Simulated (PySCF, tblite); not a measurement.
# C6H9AlN2: geometry, infrared bands and NMR shifts

Wanted: the infrared bands and NMR shifts of C6H9AlN2 (`C=Nc1ccc[n+]([AlH3-])c1`), by calculation.

The runs use tblite 0.8.0 and PySCF 2.14.0, with density-fitted response routines of our own; the level of theory stands in each step. All values are computed, except where a source is named. Atoms count from 0, in the outputs and in this text.

## 1. The molecule as given

18 atoms, charge 0, multiplicity 1; geometry from: force field or distance geometry start.

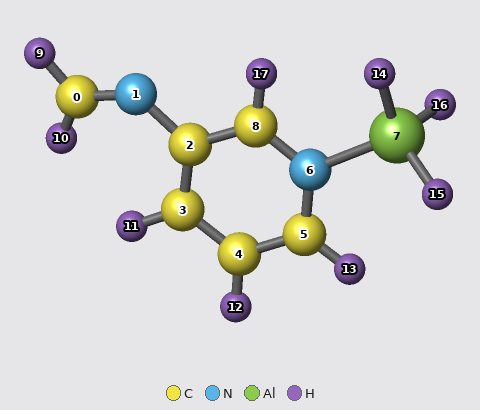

As it starts; carbon yellow, nitrogen blue, aluminium green, hydrogen purple, atoms numbered; sticks join atoms by distance.

## 2. Relaxing the molecule with GFN2-xTB

Job settings and geometry (Å):

```
{"job": {"kind": "relax", "xc": "GFN2-xTB", "basis": "xTB"}, "charge": 0, "multiplicity": 1}
C     -3.448500     0.652300    -0.093000
N     -2.235400     0.988300     0.074200
C     -1.097500     0.159500    -0.116700
C     -1.156500    -1.199100    -0.290000
C      0.019800    -1.898600    -0.467200
C      1.257400    -1.266800    -0.516500
N      1.277800     0.074300    -0.357000
Al     2.925200     1.086800    -0.379500
C      0.153900     0.776000    -0.161300
H     -4.232300     1.414600     0.116600
H     -3.781800    -0.330500    -0.432400
H     -2.122200    -1.720300    -0.251900
H      0.025400    -2.984900    -0.597400
H      2.188900    -1.812500    -0.668500
H      2.690300     2.477700     0.420700
H      4.103000     0.329400     0.375100
H      3.234200     1.400100    -1.896900
H      0.189500     1.859900    -0.034800
```

Launch:

```bash
OMP_NUM_THREADS=1 python probes_run.py task.json out
```

The driver reads the jobs from task.json and runs them one after another.

The log of the run:

```text
step      E/eV     max force
  0    -661.86042    2.197
  1    -662.02545    1.624
  2    -662.14443    0.885
  3    -662.22970    0.809
  4    -662.24807    0.604
  5    -662.26294    0.313
  6    -662.28099    0.263
  7    -662.28745    0.246
  8    -662.29379    0.185
  9    -662.29977    0.202
 10    -662.30826    0.236
 11    -662.31765    0.229
 12    -662.32716    0.282
 13    -662.33559    0.241
 14    -662.34224    0.175
 15    -662.34643    0.132
 16    -662.34908    0.143
 17    -662.35124    0.127
 18    -662.35375    0.143
 19    -662.35668    0.139
 20    -662.35976    0.148
 21    -662.36296    0.139
 22    -662.36644    0.159
 23    -662.37023    0.151
 24    -662.37433    0.158
 25    -662.37891    0.222
 26    -662.38474    0.218
 27    -662.39199    0.240
 28    -662.39919    0.226
 29    -662.40490    0.247
 30    -662.40696    0.361
 31    -662.41388    0.200
 32    -662.41821    0.244
 33    -662.42384    0.215
 34    -662.42695    0.184
 35    -662.42971    0.131
 36    -662.43142    0.080
 37    -662.43245    0.068
 38    -662.43316    0.084
 39    -662.43361    0.117
 40    -662.43440    0.073
 41    -662.43510    0.053
 42    -662.43609    0.057
 43    -662.43676    0.072
 44    -662.43797    0.083
 45    -662.43905    0.076
 46    -662.44001    0.072
 47    -662.44092    0.072
 48    -662.44199    0.064
 49    -662.44293    0.066
 50    -662.44361    0.053
 51    -662.44417    0.047
 52    -662.44473    0.053
 53    -662.44508    0.052
 54    -662.44541    0.040
 55    -662.44580    0.044
 56    -662.44638    0.064
 57    -662.44714    0.079
 58    -662.44787    0.066
 59    -662.44841    0.064
 60    -662.44889    0.076
 61    -662.44948    0.088
 62    -662.45012    0.077
 63    -662.45072    0.061
 64    -662.45131    0.074
 65    -662.45194    0.074
 66    -662.45265    0.064
 67    -662.45329    0.058
 68    -662.45369    0.050
 69    -662.45374    0.134
 70    -662.45404    0.033
 71    -662.45415    0.033
 72    -662.45442    0.040
 73    -662.45466    0.051
 74    -662.45513    0.068
 75    -662.45562    0.067
 76    -662.45634    0.051
 77    -662.45678    0.045
 78    -662.45705    0.047
 79    -662.45735    0.047
 80    -662.45774    0.051
 81    -662.45815    0.056
 82    -662.45852    0.068
 83    -662.45892    0.059
 84    -662.45926    0.047
 85    -662.45951    0.044
 86    -662.45976    0.032
 87    -662.46001    0.035
 88    -662.46028    0.038
 89    -662.46056    0.043
 90    -662.46085    0.044
 91    -662.46116    0.047
 92    -662.46145    0.037
 93    -662.46164    0.033
 94    -662.46175    0.020
 95    -662.46182    0.018
 96    -662.46187    0.016
 97    -662.46192    0.017
 98    -662.46196    0.015
 99    -662.46198    0.011
100    -662.46201    0.013
101    -662.46204    0.016
102    -662.46208    0.022
103    -662.46213    0.022
104    -662.46219    0.016
105    -662.46223    0.015
106    -662.46226    0.014
107    -662.46228    0.011
108    -662.46230    0.010
109    -662.46233    0.012
110    -662.46237    0.013
111    -662.46241    0.014
112    -662.46244    0.012
113    -662.46246    0.013
114    -662.46249    0.016
115    -662.46253    0.018
116    -662.46258    0.020
117    -662.46265    0.023
118    -662.46275    0.028
119    -662.46291    0.033
120    -662.46310    0.029
121    -662.46323    0.018
122    -662.46329    0.015
123    -662.46331    0.013
124    -662.46333    0.014
125    -662.46336    0.014
126    -662.46339    0.009
```

Along the way: (not every step is listed)

| step | energy from step 0 (eV) | largest force (eV/Å) |
| --- | --- | --- |
| 0 | 0.0000 | 2.1969 |
| 1 | -0.1650 | 1.6239 |
| 2 | -0.2840 | 0.8848 |
| 3 | -0.3693 | 0.8094 |
| 4 | -0.3877 | 0.6035 |
| 5 | -0.4025 | 0.3133 |
| 6 | -0.4206 | 0.2633 |
| 7 | -0.4270 | 0.2456 |
| 8 | -0.4334 | 0.1848 |
| 19 | -0.4963 | 0.1387 |
| 30 | -0.5465 | 0.3609 |
| 41 | -0.5747 | 0.0527 |
| 52 | -0.5843 | 0.0534 |
| 63 | -0.5903 | 0.0614 |
| 74 | -0.5947 | 0.0679 |
| 85 | -0.5991 | 0.0441 |
| 96 | -0.6014 | 0.0160 |
| 107 | -0.6019 | 0.0115 |
| 118 | -0.6023 | 0.0282 |
| 121 | -0.6028 | 0.0178 |
| 122 | -0.6029 | 0.0150 |
| 123 | -0.6029 | 0.0134 |
| 124 | -0.6029 | 0.0140 |
| 125 | -0.6029 | 0.0143 |
| 126 | -0.6030 | 0.0092 |

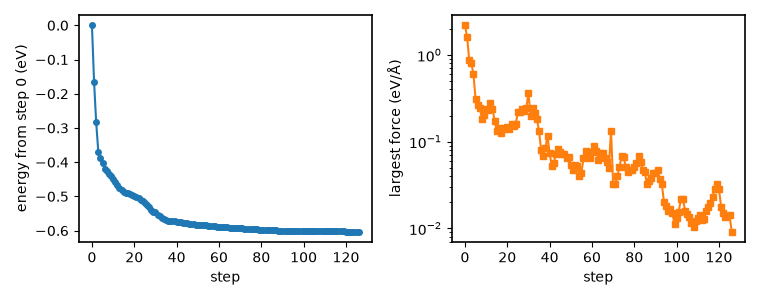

Energy and largest force along the relaxation.

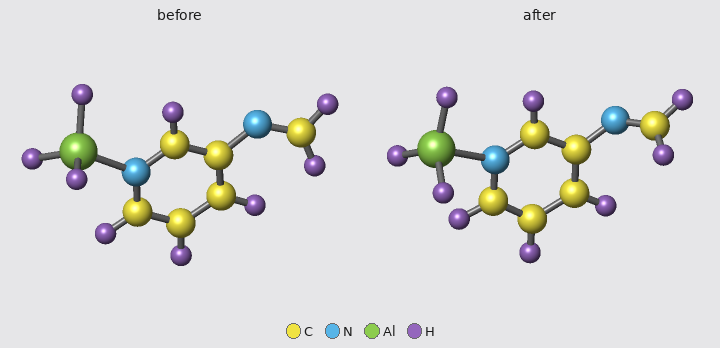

Before and after, at one scale.

Close pairs (by a distance rule), those that changed most:

| bond | before (Å) | after (Å) | change (Å) |
| --- | --- | --- | --- |
| N6–Al7 | 1.934 | 1.995 | +0.062 |
| N1–C2 | 1.421 | 1.370 | -0.051 |
| Al7–H14 | 1.622 | 1.572 | -0.050 |
| C0–H9 | 1.113 | 1.081 | -0.032 |
| C2–C3 | 1.371 | 1.400 | +0.029 |
| C5–N6 | 1.351 | 1.324 | -0.026 |
| N6–C8 | 1.339 | 1.317 | -0.022 |
| C0–N1 | 1.270 | 1.251 | -0.019 |

The next job starts from the end point, and lists it.

## 3. Infrared spectrum with GFN2-xTB

Job settings and geometry (Å):

```
{"job": {"kind": "ir", "xc": "GFN2-xTB", "basis": "xTB"}, "charge": 0, "multiplicity": 1}
C     -3.342333     0.841959    -0.215531
N     -2.342765     0.582416     0.489861
C     -1.169339    -0.002243     0.093784
C     -1.077405    -1.373046    -0.172959
C      0.161339    -1.929568    -0.440215
C      1.273426    -1.108464    -0.443813
N      1.183869     0.187787    -0.187852
Al     2.918217     1.115519    -0.523964
C      0.018269     0.738134     0.081955
H     -4.204730     1.278118     0.268330
H     -3.401537     0.674238    -1.293090
H     -1.971434    -1.978420    -0.160091
H      0.255741    -2.982674    -0.651678
H      2.276399    -1.458070    -0.651520
H      2.542411     2.563639    -0.041061
H      3.863319     0.227140     0.371338
H      2.979593     0.828733    -2.076670
H      0.028201     1.801121     0.276759
```

The log of the run:

```text
mode    cm-1     km/mol
  1     -21.2      3.78
  2      45.4      3.83
  3      81.3      2.70
  4     120.2      0.56
  5     140.4      7.84
  6     264.7      0.42
  7     281.7      5.89
  8     318.2     12.46
  9     370.9      0.30
 10     436.2     13.04
 11     444.0     23.89
 12     481.2      4.51
 13     557.1     15.41
 14     621.3      0.26
 15     678.4      2.61
 16     705.8     12.78
 17     753.8    624.66
 18     766.6    349.39
 19     778.9    506.97
 20     787.7     66.41
 21     830.6     41.84
 22     884.2      1.18
 23     892.2      0.69
 24     917.7      0.21
 25     985.5      9.19
 26     998.5     22.94
 27    1093.3      4.23
 28    1123.5     26.18
 29    1132.5     13.84
 30    1172.1      2.71
 31    1229.2     34.41
 32    1250.4     50.22
 33    1310.9     22.47
 34    1400.3     25.84
 35    1415.0     10.57
 36    1445.3     32.67
 37    1553.9     36.61
 38    1567.0      8.73
 39    1621.4    412.57
 40    1640.0    215.75
 41    1657.9    303.05
 42    1772.1     51.49
 43    2920.5     67.40
 44    3046.0      1.76
 45    3070.0      6.32
 46    3074.9      1.03
 47    3091.4      9.11
 48    3108.6     11.03
```

Which atoms move in the most intense modes:

| cm⁻¹ | km/mol | atoms |
| --- | --- | --- |
| 754 | 624.7 | H16 39 %, H15 38 %, H14 13 % |
| 767 | 349.4 | H14 52 %, H16 36 % |
| 779 | 507.0 | H15 47 %, H14 23 %, H16 14 % |
| 788 | 66.4 | H13 19 %, H12 15 %, C2 14 %, H11 14 % |
| 1621 | 412.6 | H16 84 %, H15 12 % |
| 1640 | 215.8 | H15 85 %, H16 13 % |
| 1658 | 303.1 | H14 96 % |
| 2920 | 67.4 | H10 93 % |

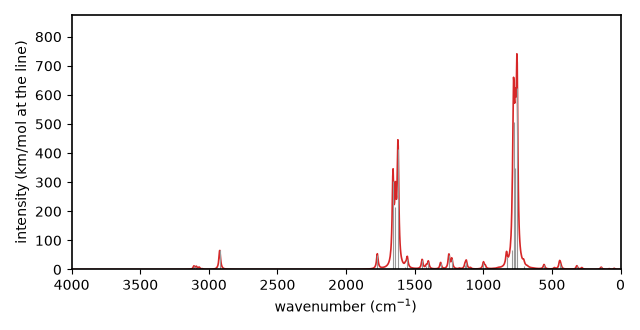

The infrared spectrum from these modes, unscaled. Lines are broadened to a width of 14 cm⁻¹ (Lorentzian).

## 4. Nuclear shieldings: PBE0/pcSseg-1

Settings changed since step 3:

```diff
@@ -1,2 +1,2 @@
-{"job": {"kind": "ir", "xc": "GFN2-xTB", "basis": "xTB"}, "charge": 0, "multiplicity": 1}
+{"job": {"kind": "nmr", "xc": "PBE0", "basis": "pcSseg-1"}, "charge": 0, "multiplicity": 1}
 C     -3.342333     0.841959    -0.215531
```

With the program's defaults for keys left out, this is: GIAO PBE0/pcSseg-1 NMR shielding, non-relativistic, gas phase.

The log of the run:

```text
coarse grid: 15848 points
cycle   1  E = -585.2991466414  dE =  1.470e+00  |g| = 3.115e-01  |ddm| = 4.046e+00
cycle   2  E = -585.3022833537  dE = -3.137e-03  |g| = 3.473e-01  |ddm| = 7.210e-01
cycle   3  E = -585.3274758338  dE = -2.519e-02  |g| = 9.947e-02  |ddm| = 3.180e-01
cycle   4  E = -585.3293963076  dE = -1.920e-03  |g| = 3.411e-02  |ddm| = 8.724e-02
cycle   5  E = -585.3296180200  dE = -2.217e-04  |g| = 1.332e-02  |ddm| = 3.474e-02
cycle   6  E = -585.3296579387  dE = -3.992e-05  |g| = 4.495e-03  |ddm| = 1.538e-02
cycle   7  E = -585.3296630775  dE = -5.139e-06  |g| = 8.843e-04  |ddm| = 4.641e-03
final grid: 149472 points
cycle   8  E = -585.3787480615  dE = -3.678e-05  |g| = 6.668e-03  |ddm| = 3.699e-02
cycle   9  E = -585.3787448090  dE =  3.252e-06  |g| = 7.835e-03  |ddm| = 1.426e-02
cycle  10  E = -585.3787587872  dE = -1.398e-05  |g| = 1.851e-03  |ddm| = 7.761e-03
cycle  11  E = -585.3787595459  dE = -7.587e-07  |g| = 4.094e-04  |ddm| = 1.505e-03
cycle  12  E = -585.3787595798  dE = -3.391e-08  |g| = 1.555e-04  |ddm| = 4.184e-04
cycle  13  E = -585.3787595849  dE = -5.038e-09  |g| = 3.620e-05  |ddm| = 1.455e-04
cycle  14  E = -585.3787595851  dE = -2.244e-10  |g| = 1.913e-05  |ddm| = 4.899e-05
converged SCF energy = -585.3787595851

GIAO shielding tensors (ppm)
atom      isotropic    diamagn.    paramagn.     s11        s22        s33       span
  0 C       27.489     254.142    -226.652    -55.277      6.161    131.584    186.861
  1 N     -146.106     331.183    -477.289   -493.479   -152.759    207.919    701.398
  2 C       31.870     259.580    -227.710    -52.206      6.897    140.919    193.125
  3 C       57.080     252.653    -195.573    -35.974     37.902    169.312    205.286
  4 C       56.954     257.921    -200.967    -52.624     44.994    178.491    231.114
  5 C       36.471     252.930    -216.458    -65.133     19.552    154.994    220.127
  6 N      -19.653     329.663    -349.316   -194.940   -142.376    278.355    473.295
  7 Al     416.496     794.970    -378.475    386.643    420.044    442.799     56.157
  8 C       45.535     249.090    -203.555    -37.657     25.866    148.396    186.052
  9 H       23.912      27.585      -3.673     22.967     23.896     24.873      1.906
 10 H       23.877      30.483      -6.607     20.970     24.113     26.548      5.577
 11 H       24.594      31.652      -7.058     21.366     24.683     27.734      6.368
 12 H       24.060      30.302      -6.242     21.160     24.057     26.962      5.802
 13 H       22.688      30.800      -8.112     17.705     22.012     28.345     10.640
 14 H       27.303      29.655      -2.351     23.539     27.174     31.197      7.658
 15 H       27.017      29.632      -2.615     23.755     26.507     30.791      7.036
 16 H       27.225      29.486      -2.261     24.134     26.287     31.254      7.120
 17 H       23.216      31.983      -8.768     18.462     22.897     28.288      9.825
```

It took 84 s on 1 thread of Arm Neoverse N1, shared host; peak memory 0.93 GiB.

Shifts follow as δ = σ(reference) − σ, with reference shieldings (ppm) from runs at the same level and on the same kind of geometry: 1H TMS 31.72, 13C TMS 186.9, 15N NH3 267.7, 27Al AlH4- 490.0. The references are single molecules in the gas phase, so shifts against H2O, NH3, PH3, H3PO4 or CFCl3 are not on the usual liquid scales and can be off by tens of ppm. Shifts against hydride references such as AlH4− lie on their own scale. Atoms listed in one row are averaged.

| atoms | environment | σ (ppm) | δ (ppm) |
| --- | --- | --- | --- |
| C0 | C=N carbon | 27.5 | 159.4 |
| C2 | aromatic carbon bearing nitrogen | 31.9 | 155.1 |
| C5 | aromatic CH next to a ring nitrogen | 36.5 | 150.5 |
| C8 | aromatic CH next to a ring nitrogen | 45.5 | 141.4 |
| C4 | aromatic CH | 57.0 | 130.0 |
| C3 | aromatic CH | 57.1 | 129.8 |
| H13 | hydrogen on an aromatic CH next to a ring nitrogen | 22.69 | 9.03 |
| H17 | hydrogen on an aromatic CH next to a ring nitrogen | 23.22 | 8.50 |
| H10 | hydrogen on a C=N carbon | 23.88 | 7.84 |
| H9 | hydrogen on a C=N carbon | 23.91 | 7.81 |
| H12 | hydrogen on an aromatic CH | 24.06 | 7.66 |
| H11 | hydrogen on an aromatic CH | 24.59 | 7.12 |
| H14, H15, H16 | hydrogen on an aluminium bonded to N | 27.18 | 4.54 |
| N1 | imine nitrogen | -146.1 | 413.8 |
| N6 | donor nitrogen of a Lewis adduct | -19.7 | 287.4 |
| Al7 | aluminium bonded to N, 3 H | 416.5 | 73.5 |

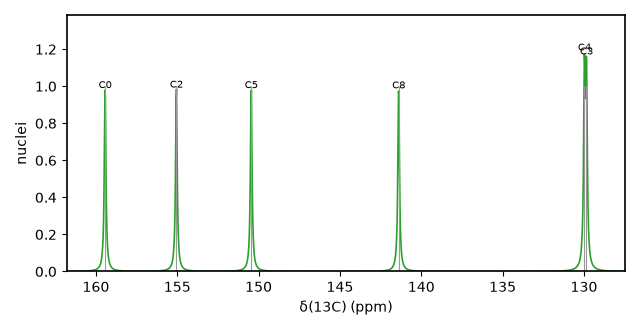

13C lines at the computed shifts, without couplings. Lines are broadened to a width of 0.12 ppm (Lorentzian).

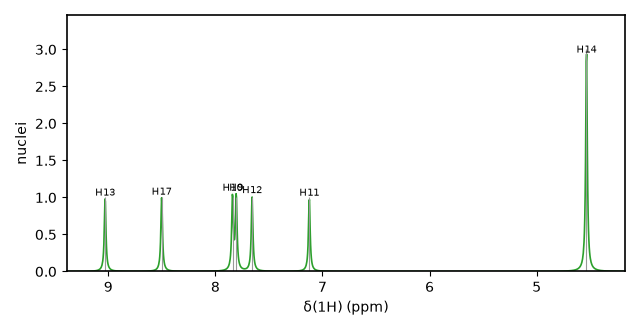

1H lines at the computed shifts, without couplings. Lines are broadened to a width of 0.02 ppm (Lorentzian).

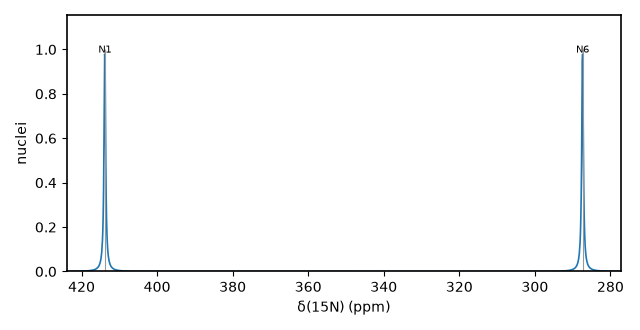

15N lines at the computed shifts, without couplings. Lines are broadened to a width of 0.51 ppm (Lorentzian).

The run also stored atomic charges by several schemes (e):

| atoms | Mulliken | IAO | Hirshfeld | ESP fit |
| --- | --- | --- | --- | --- |
| C0 | 0.05 | -0.09 | 0.04 | 0.19 |
| N1 | -0.41 | -0.22 | -0.12 | -0.52 |
| C2 | -0.06 | 0.09 | 0.05 | 0.42 |
| C3 | 0.05 | -0.14 | -0.03 | -0.15 |
| C4 | -0.16 | -0.15 | -0.03 | -0.32 |
| C5 | 0.28 | 0.00 | 0.05 | 0.18 |
| N6 | -0.68 | -0.20 | -0.05 | -0.21 |
| Al7 | 0.69 | 0.44 | 0.27 | 0.73 |
| C8 | 0.37 | -0.02 | 0.04 | -0.11 |

Mulliken charges:

C0 0.05; N1 -0.41; C2 -0.06; C3 0.05; C4 -0.16; C5 0.28; N6 -0.68; Al7 0.69; C8 0.37; H9 0.14; H10 0.11; H11 0.10; H12 0.11; H13 0.15; H14 -0.31; H15 -0.29; H16 -0.27; H17 0.12

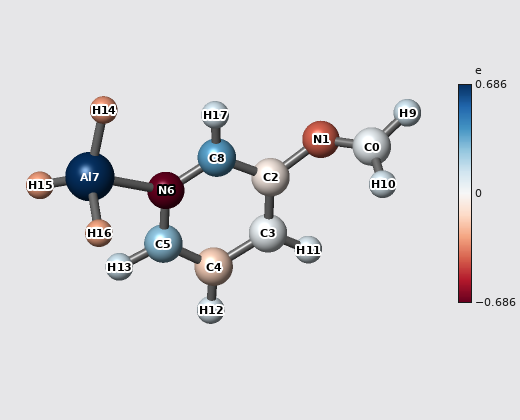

Mulliken charges, as colours on the atoms.

Mayer bond orders: C0–N1 1.95, N1–C2 1.02, C2–C3 1.35, C3–C4 1.42, C4–C5 1.44, C5–N6 1.27, N6–Al7 0.35, N6–C8 1.32, C8–C2 1.33.

Ring of atoms C2, C3, C4, C5, N6, C8: NICS(0) -7.5, NICS(1) -10.0, NICS(1)zz -25.8 ppm (means of both faces).

The fields below are evaluated on a grid from the run's orbitals.

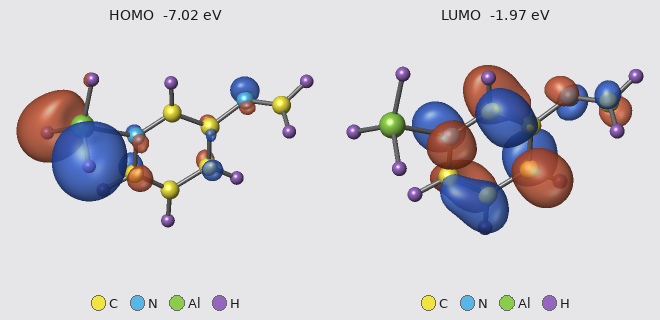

Frontier orbitals at PBE0/pcSseg-1; each surface holds 70 % of the orbital's density, blue and red mark the sign.

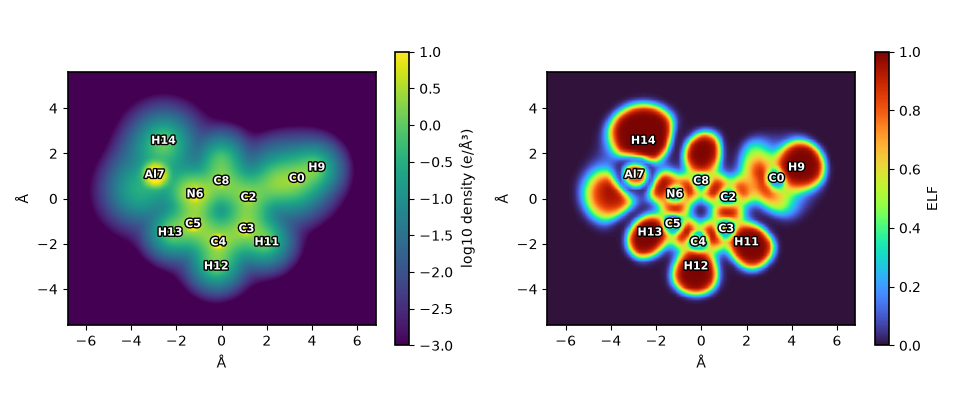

Density (left) and ELF (right) in a plane through or near 13 of the atoms.

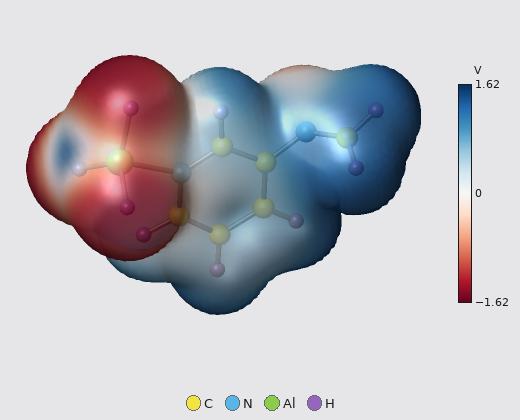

The potential that a unit positive charge feels on the 0.002 e/bohr³ surface, from -1.44 to 1.62 V.

## 5. Results

| quantity | value |
| --- | --- |
| strongest single infrared mode (GFN2-xTB) | 754 cm⁻¹, 625 km/mol |
| zero-point energy (GFN2-xTB) | 78.4 kcal/mol |
| 13C shifts against TMS (PBE0/pcSseg-1) | 159.4, 155.1, 150.5, 141.4, 130.0, 129.8 ppm |
| 1H shifts against TMS (PBE0/pcSseg-1, means over atoms taken as alike) | 9.03, 8.50, 7.84, 7.81, 7.66, 7.12, 4.54 ppm |
| 15N shifts against NH3 (PBE0/pcSseg-1) | 413.8, 287.4 ppm |
| 27Al shifts against AlH4- (PBE0/pcSseg-1) | 73.5 ppm |
| surface potential, least and greatest | -1.44 V and 1.62 V |

The optimisation took 126 steps and gained 0.603 eV; among the close pairs (by a distance rule), N6–Al7 changed most, from 1.934 to 1.995 Å. The lowest mode is imaginary (21i cm⁻¹), so the xTB geometry is not a minimum. The strongest single mode, at 754 cm⁻¹, moves mainly H16 and H15. Unscaled tight-binding wavenumbers are off by several per cent, some by more. Its intensities can rank the bands wrongly. At PBE0/pcSseg-1: The largest span, 701 ppm, is at N1, where the paramagnetic term is -477 ppm. NICS(1)zz of -26 ppm above the planar ring from C2 marks a diatropic (aromatic) ring current. At PBE0/pcSseg-1, counted by nearest atom on the grid, the HOMO lies on H16 47 %; H15 29 %, the LUMO on N6 20 %; C3, C8 about 19 % each.
